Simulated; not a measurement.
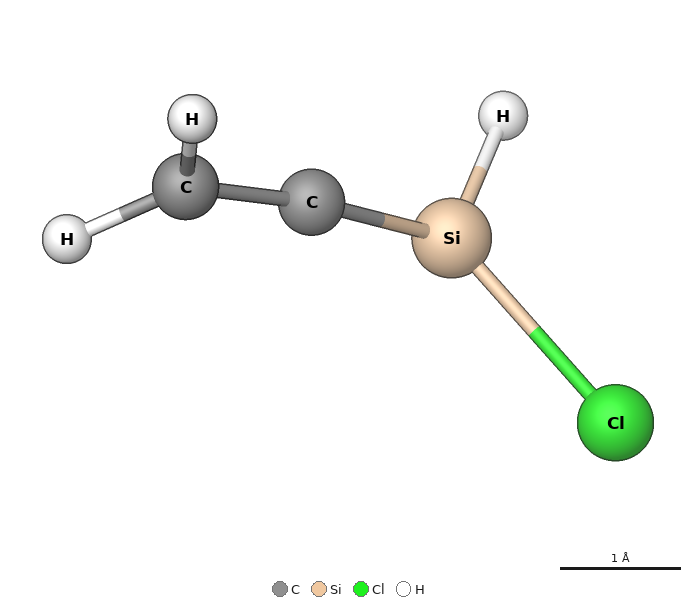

A ball-and-stick model of a molecule. Every bond is drawn as one stick, whatever its order.

The computed structure is the end point of a PBE-D4/def2-SVP optimisation. No frequency run is at hand to confirm it as a minimum.

What does the picture show?

The molecule is C2H3ClSi. Coordination, clear cases only: 1 C trigonal planar.

The run behind this (7 atoms in its input) took 15 s of wall time on 2 threads of Arm Neoverse V2. The host was shared, and the program was a development build.
